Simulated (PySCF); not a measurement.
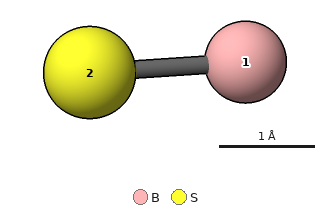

**Figure 1.** The structure (ball-and-stick view, seen at a tilt; atoms are numbered from 1 in the order of the input). Bond lengths as drawn: B–S 1.70 Å.

**Run report: BS, single-point calculation**

The run: single-point calculation of BS, multiplicity 2. Method and program: UHF/cc-pvdz-dk, gradient (PySCF 2.14.0).

Figures and captions count atoms from 1; the log counts them from 0 in places.

Log
```
WARN: HOMO -0.190010369155385 >= LUMO -0.190010369155385

converged SCF energy = -423.251652929371  <S^2> = 0.87254208  2S+1 = 2.1190017
--------------- sfX2C1eUHF gradients ---------------
         x                y                z
0 B     0.0000000000    -0.0000000000    -0.0670752329
1 S    -0.0000000000     0.0000000000     0.0670752329
----------------------------------------------
Dipole moment(X, Y, Z, Debye): -0.00000,  0.00000, -1.69270
orbital energies (hartree): [array([-0.4608, -0.388 , -0.388 ,  0.0529,  0.0529,  0.2335]), array([-0.5337, -0.4086, -0.4086,  0.0097,  0.107 ,  0.107 ])]
```

The run was set up as follows.

Input file
```python
from pyscf import gto, scf

mol = gto.M(
    atom='B 0 0 0; S 0 0 1.701',
    basis='cc-pvdz-dk',
    charge=0,
    spin=1,
    verbose=3,
)
mf = scf.UHF(mol)
mf = mf.sfx2c1e()
mf.kernel()
mf.nuc_grad_method().kernel()
mf.dip_moment()
print('orbital energies (hartree):', [e[max(0, n-3):n+3].round(4) for e, n in zip(mf.mo_energy, mol.nelec)])
```

Launched with:
```bash
OMP_NUM_THREADS=1 python input.py
```

Key numbers

```csv
quantity,value
outcome,converged
SCF energy,−423.251653 hartree
⟨S²⟩,0.873
dipole moment,1.69 D
hardware,"1 CPU thread, shared host"
wall time,1.8 s
```

Notes

⟨S²⟩ is 0.87 against 0.75 for a pure state: the solution is spin-contaminated.

Hardware: one thread of Arm Neoverse N1. The machine was shared with other jobs.
